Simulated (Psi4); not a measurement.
# GaCl3 (gallium trichloride (monomer)), step by step

Aim: a series of 15 runs (M06-2X/def2-SVP, UM06-2X/def2-SVP) of Cl3Ga and its partners. 

Program for the calculation: Psi4 1.11.

**1. Starting point**

GaCl3 has 4 atoms, charge 0, and is taken as a singlet. As SMILES, `[Cl][Ga]([Cl])[Cl]`. The coordinates come from a PBE0-D4/def2-TZVP relaxation.

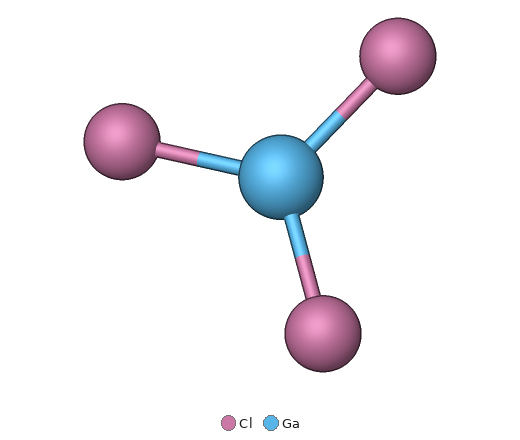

Viewed from a chosen angle; chlorine pink, gallium blue.

**2. A single-point energy at M06-2X/def2-SVP (density fitting) (run 1)**

Contents of cl3ga.xyz:

```xyz
4
Cl3Ga
Cl     0.866700     0.371400     1.887500
Ga     0.013800    -0.015100    -0.005100
Cl    -0.090300    -1.995000    -0.731600
Cl    -0.734700     1.578300    -1.171100
```

Contents of cl3ga.py:

```python
import psi4

psi4.set_memory('1600 MB')
psi4.set_num_threads(1)
psi4.core.set_output_file('output.dat', False)

with open('cl3ga.xyz') as f:
    atoms = ''.join(f.readlines()[2:])
geom = psi4.geometry('0 1\n' + atoms + 'symmetry c1')

psi4.set_options(dict(basis='def2-SVP', reference='rks'))

result, w = psi4.energy('M06-2X', return_wfn=True)
print('E =', round(result, 9))
```

Launch:

```sh
$ python cl3ga.py
```

output.dat:

```text
=> Loading Basis Set <=

    Name: DEF2-SVP
    Role: ORBITAL
    Keyword: BASIS

         ---------------------------------------------------------
                                   SCF
                              RKS Reference
                        1 Threads,   1525 MiB Core
         ---------------------------------------------------------

  ==> Geometry <==

    Molecular point group: c1
    Full point group: C1

    Geometry (in Angstrom), charge = 0, multiplicity = 1:

       Center              X                  Y                   Z               Mass
    ------------   -----------------  -----------------  -----------------  -----------------
         CL           0.852839650652     0.386500000000     1.892579883551    34.968852682000
         GA          -0.000060349348     0.000000000000    -0.000020116449    68.925573500000
         CL          -0.104160349348    -1.979900000000    -0.726520116449    34.968852682000
         CL          -0.748560349348     1.593400000000    -1.166020116449    34.968852682000

  Running in c1 symmetry.

  Rotational constants: A =      0.07208  B =      0.07208  C =      0.03604 [cm^-1]
  Rotational constants: A =   2161.04332  B =   2160.76318  C =   1080.45162 [MHz]
  Nuclear repulsion =  521.658164112449413

  Charge       = 0
  Multiplicity = 1
  Electrons    = 82
  Nalpha       = 41
  Nbeta        = 41

  ==> Algorithm <==

  SCF Algorithm Type is DF.
  DIIS enabled.
  MOM disabled.
  Fractional occupation disabled.
  Guess Type is SAD.
  Energy threshold   = 1.00e-06
  Density threshold  = 1.00e-06
  Integral threshold = 1.00e-12

  ==> Primary Basis <==

  Basis Set: DEF2-SVP
    Blend: DEF2-SVP
    Number of shells: 36
    Number of basis functions: 86
    Number of Cartesian functions: 92
    Spherical Harmonics?: true
    Max angular momentum: 2

  ==> DFT Potential <==

   => LibXC <=

    Version 7.1.2

   => Composite Functional: M06-2X <=

    Deriv               =              1
    GGA                 =           TRUE
    Meta                =           TRUE

    Exchange Hybrid     =           TRUE
    MP2 Hybrid          =          FALSE

   => Exchange Functionals <=

    1.0000   XC_HYB_MGGA_X_M06_2X

   => Exact (HF) Exchange <=

    0.5400               HF

   => Correlation Functionals <=

    1.0000   XC_MGGA_C_M06_2X

   => LibXC Density Thresholds  <==

    XC_MGGA_C_M06_2X:  1.00E-12
    XC_HYB_MGGA_X_M06_2X:  1.00E-15

   => Molecular Quadrature <=

    Radial Scheme          =       TREUTLER
    Pruning Scheme         =           NONE
    Nuclear Scheme         =       TREUTLER

    Blocking Scheme        =         OCTREE
    BS radius alpha        =              1
    Pruning alpha          =              1
    Radial Points          =             75
    Spherical Points       =            302
    Total Points           =          85115
    Total Blocks           =            735
    Max Points             =            256
    Max Functions          =             78
    Weights Tolerance      =       1.00E-15

   => Loading Basis Set <=

    Name: (DEF2-SVP AUX)
    Role: JKFIT
    Keyword: DF_BASIS_SCF

  ==> Integral Setup <==

  DFHelper Memory: AOs need 0.039 GiB; user supplied 0.770 GiB.
  SCF_SUBTYPE=INCORE selected. In-core MEM_DF algorithm will be used.
  Using in-core AOs.

  ==> MemDFJK: Density-Fitted J/K Matrices <==

    J tasked:                   Yes
    K tasked:                   Yes
    wK tasked:                   No
    Memory [MiB]:               788
    Algorithm:                 Core
    Schwarz Cutoff:           1E-12
    Mask sparsity (%):       5.4354
    Fitting Condition:        1E-10

   => Auxiliary Basis Set <=

  Basis Set: (DEF2-SVP AUX)
    Blend: DEF2-UNIVERSAL-JKFIT
    Number of shells: 174
    Number of basis functions: 650
    Number of Cartesian functions: 836
    Spherical Harmonics?: true
    Max angular momentum: 5

  Cached 100.0% of DFT collocation blocks in 0.348 [GiB].

  Minimum eigenvalue in the overlap matrix is 2.7127956057E-02.
  Reciprocal condition number of the overlap matrix is 8.2481118267E-03.
    Using symmetric orthogonalization.

  ==> Pre-Iterations <==

  SCF Guess: Superposition of Atomic Densities via on-the-fly atomic UHF (no occupation information).

   -------------------------
    Irrep   Nso     Nmo
   -------------------------
     A         86      86
   -------------------------
    Total      86      86
   -------------------------

  ==> Iterations <==

                           Total Energy        Delta E     RMS |[F,P]|

   @DF-RKS iter SAD: -3301.26600290510623   -3.30127e+03   0.00000e+00
   @DF-RKS iter   1: -3303.29338481175864   -2.02738e+00   2.83929e-02 DIIS/ADIIS
   @DF-RKS iter   2: -3298.11878853823509    5.17460e+00   7.05158e-02 DIIS/ADIIS
   @DF-RKS iter   3: -3304.79003115316982   -6.67124e+00   8.92846e-03 DIIS/ADIIS
   @DF-RKS iter   4: -3304.91358510694272   -1.23554e-01   3.97569e-04 DIIS/ADIIS
   @DF-RKS iter   5: -3304.91399598908220   -4.10882e-04   2.18059e-04 DIIS/ADIIS
   @DF-RKS iter   6: -3304.91417260940898   -1.76620e-04   4.24442e-05 DIIS
   @DF-RKS iter   7: -3304.91418217699311   -9.56758e-06   6.59574e-06 DIIS
   @DF-RKS iter   8: -3304.91418231094713   -1.33954e-07   1.46922e-06 DIIS
   @DF-RKS iter   9: -3304.91418232007254   -9.12542e-09   1.99698e-07 DIIS
  Energy and wave function converged.

  ==> Post-Iterations <==

   Electrons on quadrature grid:
      Ntotal   =   82.0000024159 ; deviation = 2.416e-06

    Orbital Energies [Eh]
    ---------------------

    Doubly Occupied:

       1A   -374.785729     2A   -102.649366     3A   -102.649267
       4A   -102.649241     5A    -46.693931     6A    -41.464446
       7A    -41.461106     8A    -41.461105     9A     -9.819408
      10A     -9.819334    11A     -9.819314    12A     -7.544600
      13A     -7.544539    14A     -7.544519    15A     -7.540678
      16A     -7.540589    17A     -7.540569    18A     -7.540073
      19A     -7.539996    20A     -7.539975    21A     -5.848077
      22A     -4.126242    23A     -4.119938    24A     -4.119935
      25A     -1.093700    26A     -1.091074    27A     -1.091068
      28A     -1.087717    29A     -1.087696    30A     -0.933835
      31A     -0.912187    32A     -0.912156    33A     -0.544796
      34A     -0.462851    35A     -0.462840    36A     -0.432145
      37A     -0.406045    38A     -0.406025    39A     -0.403737
      40A     -0.403692    41A     -0.392323

    Virtual:

      42A     -0.028737    43A     -0.027506    44A      0.105216
      45A      0.105233    46A      0.108545    47A      0.255363
      48A      0.255374    49A      0.260724    50A      0.335833
      51A      0.335862    52A      0.406973    53A      0.449969
      54A      0.450002    55A      0.638173    56A      0.638189
      57A      0.693010    58A      0.801479    59A      0.815291
      60A      0.824893    61A      0.824945    62A      0.827464
      63A      0.827530    64A      0.829640    65A      0.839190
      66A      0.867466    67A      0.867528    68A      0.874689
      69A      0.874864    70A      0.883787    71A      0.953571
      72A      0.979228    73A      0.979250    74A      1.027989
      75A      1.034147    76A      1.034265    77A      1.198288
      78A      1.198420    79A      1.317022    80A      1.317111
      81A      1.321476    82A      2.069758    83A      2.069792
      84A      2.093612    85A      2.231381    86A      2.231460

    Final Occupation by Irrep:
              A
    DOCC [    41 ]
    NA   [    41 ]
    NB   [    41 ]

  @DF-RKS Final Energy: -3304.91418232007254

   => Energetics <=

    Nuclear Repulsion Energy =            521.6581641124494126
    One-Electron Energy =               -5629.8106765837583225
    Two-Electron Energy =                1878.8279127502532901
    DFT Exchange-Correlation Energy =     -75.5895825990167225
    Empirical Dispersion Energy =           0.0000000000000000
    VV10 Nonlocal Energy =                  0.0000000000000000
    Total Energy =                      -3304.9141823200725412

Computation Completed

Properties will be evaluated at   0.000000,   0.000000,   0.000000 [a0]

Properties computed using the SCF density matrix

 Multipole Moments:

 ------------------------------------------------------------------------------------
     Multipole            Electronic (a.u.)      Nuclear  (a.u.)        Total (a.u.)
 ------------------------------------------------------------------------------------

 L = 1.  Multiply by 2.5417464519 to convert [e a0] to [Debye]
 Dipole X            :         -0.0004733            0.0002860           -0.0001873
 Dipole Y            :          0.0000473            0.0000000            0.0000473
 Dipole Z            :         -0.0001973            0.0000953           -0.0001019
 Magnitude           :                                                    0.0002184

 ------------------------------------------------------------------------------------

	total time  =          4 seconds =       0.07 minutes
```

The script printed:

```text
E = -3304.91418232
```

Wall time 5.4 s (1 thread of Intel Xeon Platinum 8375C at 2.90GHz (Ice Lake), shared host); peak memory 0.61 GiB.

**3. The distorted shape: a single-point energy at M06-2X/def2-SVP (density fitting) (run 2)**

Contents of input.dat:

```
memory 1600 MB

molecule m {
  0 1
  Cl     1.42563207     1.15355875     3.23630906
  Ga    -0.18611535     0.42317960    -0.34018661
  Cl    -0.38283584    -3.31828915    -1.71307264
  Cl    -1.38838178     2.98255474    -2.21305826
  units bohr
  symmetry c1
}

set {
  basis     def2-SVP
  reference rks
}

e_tot = energy('m06-2x')
```

Launch:

```sh
$ psi4 -n 1 input.dat output.dat
```

output.dat:

```text
Psi4 1.11 release

   => Loading Basis Set <=

    Name: DEF2-SVP
    Role: ORBITAL
    Keyword: BASIS

         ---------------------------------------------------------
                                   SCF
                              RKS Reference
                        1 Threads,   1525 MiB Core
         ---------------------------------------------------------

  ==> Geometry <==

    Molecular point group: c1
    Full point group: C1

    Geometry (in Bohr), charge = 0, multiplicity = 1:

       Center              X                  Y                   Z               Mass
    ------------   -----------------  -----------------  -----------------  -----------------
         CL           1.568947561798     0.821248060515     3.509962929788    34.968852682000
         GA          -0.042799858202     0.090868910515    -0.066532740212    68.925573500000
         CL          -0.239520348202    -3.650599839485    -1.439418770212    34.968852682000
         CL          -1.245066288202     2.650244050515    -1.939404390212    34.968852682000

  Running in c1 symmetry.

  Rotational constants: A =      0.08877  B =      0.07208  C =      0.03978 [cm^-1]
  Rotational constants: A =   2661.16272  B =   2161.02400  C =   1192.57856 [MHz]
  Nuclear repulsion =  551.650475277484020

  Charge       = 0
  Multiplicity = 1
  Electrons    = 82
  Nalpha       = 41
  Nbeta        = 41

  ==> Algorithm <==

  SCF Algorithm Type is DF.
  DIIS enabled.
  MOM disabled.
  Fractional occupation disabled.
  Guess Type is SAD.
  Energy threshold   = 1.00e-06
  Density threshold  = 1.00e-06
  Integral threshold = 1.00e-12

  ==> Primary Basis <==

  Basis Set: DEF2-SVP
    Blend: DEF2-SVP
    Number of shells: 36
    Number of basis functions: 86
    Number of Cartesian functions: 92
    Spherical Harmonics?: true
    Max angular momentum: 2

  ==> DFT Potential <==

   => LibXC <=

    Version 7.1.2

   => Composite Functional: M06-2X <=

    Deriv               =              1
    GGA                 =           TRUE
    Meta                =           TRUE

    Exchange Hybrid     =           TRUE
    MP2 Hybrid          =          FALSE

   => Exchange Functionals <=

    1.0000   XC_HYB_MGGA_X_M06_2X

   => Exact (HF) Exchange <=

    0.5400               HF

   => Correlation Functionals <=

    1.0000   XC_MGGA_C_M06_2X

   => LibXC Density Thresholds  <==

    XC_MGGA_C_M06_2X:  1.00E-12
    XC_HYB_MGGA_X_M06_2X:  1.00E-15

   => Molecular Quadrature <=

    Radial Scheme          =       TREUTLER
    Pruning Scheme         =           NONE
    Nuclear Scheme         =       TREUTLER

    Blocking Scheme        =         OCTREE
    BS radius alpha        =              1
    Pruning alpha          =              1
    Radial Points          =             75
    Spherical Points       =            302
    Total Points           =          84970
    Total Blocks           =            727
    Max Points             =            256
    Max Functions          =             79
    Weights Tolerance      =       1.00E-15

   => Loading Basis Set <=

    Name: (DEF2-SVP AUX)
    Role: JKFIT
    Keyword: DF_BASIS_SCF

  ==> Integral Setup <==

  DFHelper Memory: AOs need 0.039 GiB; user supplied 0.761 GiB.
  SCF_SUBTYPE=INCORE selected. In-core MEM_DF algorithm will be used.
  Using in-core AOs.

  ==> MemDFJK: Density-Fitted J/K Matrices <==

    J tasked:                   Yes
    K tasked:                   Yes
    wK tasked:                   No
    Memory [MiB]:               779
    Algorithm:                 Core
    Schwarz Cutoff:           1E-12
    Mask sparsity (%):       4.4078
    Fitting Condition:        1E-10

   => Auxiliary Basis Set <=

  Basis Set: (DEF2-SVP AUX)
    Blend: DEF2-UNIVERSAL-JKFIT
    Number of shells: 174
    Number of basis functions: 650
    Number of Cartesian functions: 836
    Spherical Harmonics?: true
    Max angular momentum: 5

  Cached 100.0% of DFT collocation blocks in 0.357 [GiB].

  Minimum eigenvalue in the overlap matrix is 1.6385090725E-02.
  Reciprocal condition number of the overlap matrix is 4.6984842374E-03.
    Using symmetric orthogonalization.

  ==> Pre-Iterations <==

  SCF Guess: Superposition of Atomic Densities via on-the-fly atomic UHF (no occupation information).

   -------------------------
    Irrep   Nso     Nmo
   -------------------------
     A         86      86
   -------------------------
    Total      86      86
   -------------------------

  ==> Iterations <==

                           Total Energy        Delta E     RMS |[F,P]|

   @DF-RKS iter SAD: -3301.88017287020739   -3.30188e+03   0.00000e+00
   @DF-RKS iter   1: -3303.20501853196447   -1.32485e+00   2.86941e-02 DIIS/ADIIS
   @DF-RKS iter   2: -3297.49045287734998    5.71457e+00   7.35583e-02 DIIS/ADIIS
   @DF-RKS iter   3: -3304.70314565078706   -7.21269e+00   9.85346e-03 DIIS/ADIIS
   @DF-RKS iter   4: -3304.85160181528454   -1.48456e-01   3.44544e-04 DIIS/ADIIS
   @DF-RKS iter   5: -3304.85196574037900   -3.63925e-04   1.35565e-04 DIIS/ADIIS
   @DF-RKS iter   6: -3304.85202623708346   -6.04967e-05   4.33528e-05 DIIS
   @DF-RKS iter   7: -3304.85203504852734   -8.81144e-06   7.09528e-06 DIIS
   @DF-RKS iter   8: -3304.85203522149595   -1.72969e-07   1.85900e-06 DIIS
   @DF-RKS iter   9: -3304.85203523692462   -1.54287e-08   3.40509e-07 DIIS
  Energy and wave function converged.

  ==> Post-Iterations <==

   Electrons on quadrature grid:
      Ntotal   =   82.0000011324 ; deviation = 1.132e-06

    Orbital Energies [Eh]
    ---------------------

    Doubly Occupied:

       1A   -374.772154     2A   -102.664127     3A   -102.634201
       4A   -102.634186     5A    -46.684148     6A    -41.454188
       7A    -41.450820     8A    -41.450675     9A     -9.844383
      10A     -9.804553    11A     -9.804543    12A     -7.569469
      13A     -7.564926    14A     -7.564014    15A     -7.529630
      16A     -7.529620    17A     -7.525932    18A     -7.525920
      19A     -7.525364    20A     -7.525353    21A     -5.843515
      22A     -4.119953    23A     -4.119174    24A     -4.113742
      25A     -1.118734    26A     -1.089727    27A     -1.086759
      28A     -1.086077    29A     -1.080835    30A     -0.962858
      31A     -0.909149    32A     -0.900582    33A     -0.559528
      34A     -0.479323    35A     -0.471185    36A     -0.463648
      37A     -0.413881    38A     -0.403649    39A     -0.396822
      40A     -0.392300    41A     -0.384050

    Virtual:

      42A     -0.006989    43A      0.002681    44A      0.100707
      45A      0.124534    46A      0.138454    47A      0.241038
      48A      0.248771    49A      0.289670    50A      0.333010
      51A      0.352780    52A      0.403068    53A      0.457220
      54A      0.459512    55A      0.645266    56A      0.652380
      57A      0.695905    58A      0.790280    59A      0.792933
      60A      0.796627    61A      0.819246    62A      0.823167
      63A      0.838485    64A      0.840243    65A      0.850289
      66A      0.877807    67A      0.881973    68A      0.888264
      69A      0.894596    70A      0.905823    71A      0.972457
      72A      1.002837    73A      1.029238    74A      1.043531
      75A      1.056602    76A      1.067584    77A      1.241994
      78A      1.275498    79A      1.319674    80A      1.345347
      81A      1.387505    82A      2.065821    83A      2.078641
      84A      2.124523    85A      2.224812    86A      2.320637

    Final Occupation by Irrep:
              A
    DOCC [    41 ]
    NA   [    41 ]
    NB   [    41 ]

  @DF-RKS Final Energy: -3304.85203523692462

   => Energetics <=

    Nuclear Repulsion Energy =            551.6504752774840199
    One-Electron Energy =               -5689.6866048436213532
    Two-Electron Energy =                1908.8285822736841055
    DFT Exchange-Correlation Energy =     -75.6444879444718339
    Empirical Dispersion Energy =           0.0000000000000000
    VV10 Nonlocal Energy =                  0.0000000000000000
    Total Energy =                      -3304.8520352369241664

Computation Completed

Properties will be evaluated at   0.000000,   0.000000,   0.000000 [a0]

Properties computed using the SCF density matrix

 Multipole Moments:

 ------------------------------------------------------------------------------------
     Multipole            Electronic (a.u.)      Nuclear  (a.u.)        Total (a.u.)
 ------------------------------------------------------------------------------------

 L = 1.  Multiply by 2.5417464519 to convert [e a0] to [Debye]
 Dipole X            :         -0.2958852            0.1073401           -0.1885451
 Dipole Y            :          0.6288280           -0.2278952            0.4009328
 Dipole Z            :         -0.4603814            0.1668611           -0.2935203
 Magnitude           :                                                    0.5314608

 ------------------------------------------------------------------------------------

	total time  =          4 seconds =       0.07 minutes

    Psi4 run time: 0:00:04.19
```

It took 5.4 s on 1 thread of Intel Xeon Platinum 8375C at 2.90GHz (Ice Lake), shared host; peak memory 0.62 GiB.

Runs 3 to 12 aren't shown in full; the table further down has their settings and results.

**4. The Cl atom: the energy at UM06-2X/def2-SVP (density fitting) (run 13)**

Contents of calc.inp:

```
memory 1600 MB

molecule mol {
  0 2
  Cl    -0.734700     1.578300    -1.171100
  units angstrom
  symmetry c1
}

set globals {
  basis def2-SVP
  reference uks
}

E, wfn = energy('m06-2x', return_wfn=True)
```

Run the same way, it converges to -459.97608 Eh (log not shown).

Run 14 isn't shown in full; the table further down has it.

[end of part 1 of 2]
